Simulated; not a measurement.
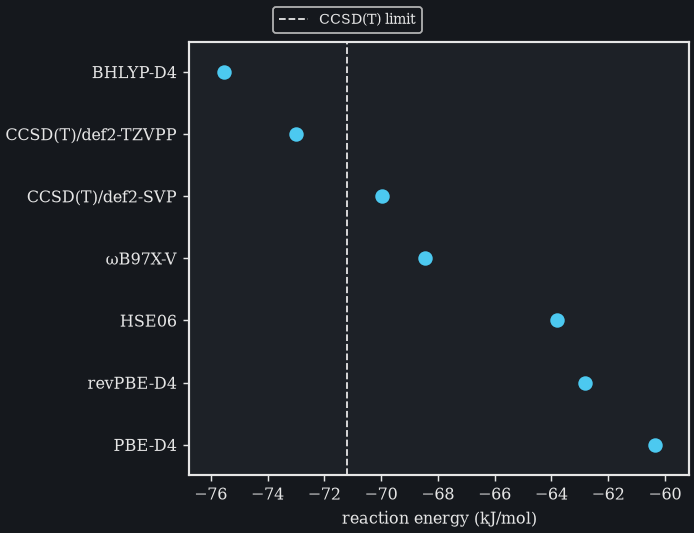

Electronic reaction energy of C₂H₇FSSi (C[SiH2]C(F)S) + CH₇NSi (CN[SiH3]) → C₂H₁₁NSi₂ (C[SiH2]N(C)[SiH3]) + CH₃FS (FCS) (SMILES in brackets) at several levels (functionals in def2-TZVPP unless a basis is named), isolated molecules at PBE0-D4 triple-zeta geometries, minima by their frequencies, no zero-point or thermal terms. The line is frozen-core CCSD(T) at the basis limit (MP2 extrapolated from triple and quadruple zeta, plus CCSD(T) less MP2 in a smaller set). No dispersion term is added to HSE06. The distance of CCSD(T)/def2-TZVPP and CCSD(T)/def2-SVP to the limit includes basis error.

**What do zero-point energy and temperature add?**

Zero-point change 1.8 kJ/mol; at 298.15 K and 1 bar the CCSD(T) limit plus thermal terms gives an enthalpy of reaction of −69.4 and a free energy of −72.0 kJ/mol (harmonic PBE0-D4 modes, ideal gas).

**Give the values.**

```tsv
level	kJ/mol	less CCSD(T) limit
BHLYP-D4	−75.5	−4.3
CCSD(T)/def2-TZVPP	−73.0	−1.8
CCSD(T)/def2-SVP	−70.0	1.2
ωB97X-V	−68.4	2.8
HSE06	−63.8	7.4
revPBE-D4	−62.8	8.4
PBE-D4	−60.4	10.8
CCSD(T) limit	−71.2	0.0
```

Note: one conformer of each flexible molecule.
